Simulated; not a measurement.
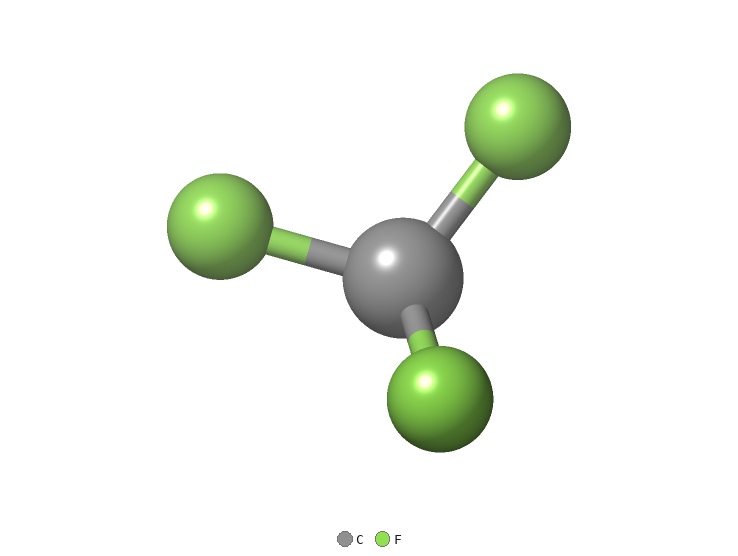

The species is neutral and a spin doublet. The geometry was computed by an optimisation with PBE0-D4/def2-TZVP. Method: UKS B2PLYP (frozen core)/def2-TZVPP.

Question: Estimate the ⟨S²⟩ of the determinant.

Answer: 0.753.

Run time: the run behind this (4 atoms in its input) took 1.4 s of wall time on 4 threads of AMD EPYC 7R13. The host was shared, and the program was a development build.
